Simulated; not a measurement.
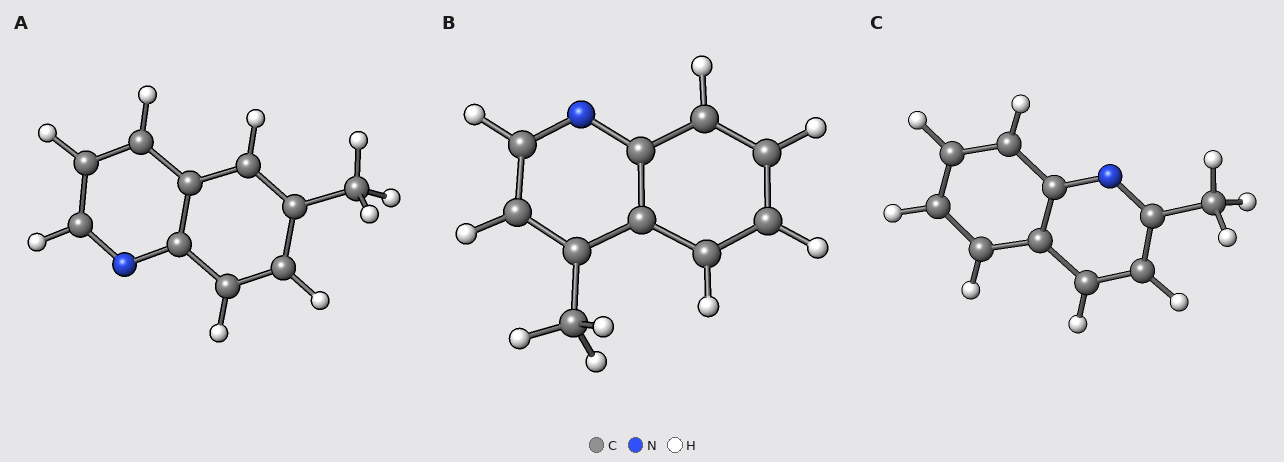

```sh
dft run in.yaml --threads 4 --pin off --events-out ev --progress --plain --max-ram 46080MiB --backend cuda --devices 0, --max-vram 37GiB
```

```yaml
crystal:
  periodic: [false, false, false]
  atoms:
    - {symbol: C, position_ang: [1.694377, -2.400651, -1.598227]}
    - {symbol: C, position_ang: [0.766390, -1.439753, -0.925376]}
    - {symbol: C, position_ang: [-0.625913, -1.710991, -0.897055]}
    - {symbol: C, position_ang: [-1.467866, -0.834162, -0.283958]}
    - {symbol: C, position_ang: [-0.940539, 0.329567, 0.312841]}
    - {symbol: C, position_ang: [-1.733715, 1.292235, 0.968594]}
    - {symbol: C, position_ang: [-1.157045, 2.400117, 1.527060]}
    - {symbol: C, position_ang: [0.236045, 2.587275, 1.450289]}
    - {symbol: C, position_ang: [1.029557, 1.667961, 0.819458]}
    - {symbol: C, position_ang: [0.463191, 0.516581, 0.234954]}
    - {symbol: N, position_ang: [1.285733, -0.368873, -0.380673]}
    - {symbol: H, position_ang: [1.631348, -3.390736, -1.137645]}
    - {symbol: H, position_ang: [2.718149, -2.038763, -1.523772]}
    - {symbol: H, position_ang: [1.433869, -2.519508, -2.653887]}
    - {symbol: H, position_ang: [-1.002826, -2.613737, -1.364218]}
    - {symbol: H, position_ang: [-2.537245, -1.016376, -0.247225]}
    - {symbol: H, position_ang: [-2.806856, 1.140062, 1.022753]}
    - {symbol: H, position_ang: [-1.770807, 3.137983, 2.030532]}
    - {symbol: H, position_ang: [0.680685, 3.469520, 1.896632]}
    - {symbol: H, position_ang: [2.103478, 1.792230, 0.748915]}
basis:
  gaussian: {orbitals: def2-TZVPP}
hamiltonian: {xc: {name: BLYP}, dispersion: d4}
output: {orbitals: {seedname: orbitals}}
```

Question: Which picture belongs to the input above?

Answer: C. The file holds C10H9N, `Cc1ccc2ccccc2n1`.

Time and hardware: 3 timed runs behind this (inputs of 20 atoms) took 2.4 to 26 s of wall time each, on one NVIDIA H100 GPU, with 4 threads of AMD EPYC 7R13. The hosts and some GPUs were shared with other jobs. The program was a development build.
